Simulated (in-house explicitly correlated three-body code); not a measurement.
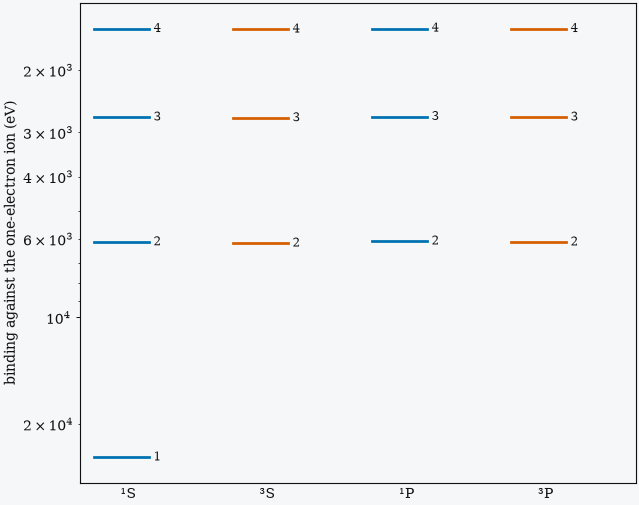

Two electrons around a point charge Z = 43.367. Computed variationally in 260 exponentially correlated functions with an in-house code, non-relativistic, converged to about 10⁻⁸ of the energy. The plot shows the bound S and P states that converged, by term and principal number n, on a logarithmic scale of binding.

**How do singlets and triplets lie?**

The ground state is bound by 24.85 keV. The n = 2 states drawn run, from the deepest, 2 ³S (6177 eV), 2 ³P (6133 eV), 2 ¹S (6127 eV), 2 ¹P (6095 eV). Exchange puts 2 ³S below 2 ¹S by 50.0 eV and 2 ³P below 2 ¹P by 38.0 eV. Quantum defects n − (Z − 1)/√(2 E(binding)): 2 ³S 0.012, 2 ³P 0.004, 2 ¹S 0.003, 2 ¹P −0.002.

Time and hardware: the run behind this took 19 s (wall time) on one thread of AMD EPYC 9R14 (Zen 4). The host was shared with other jobs.
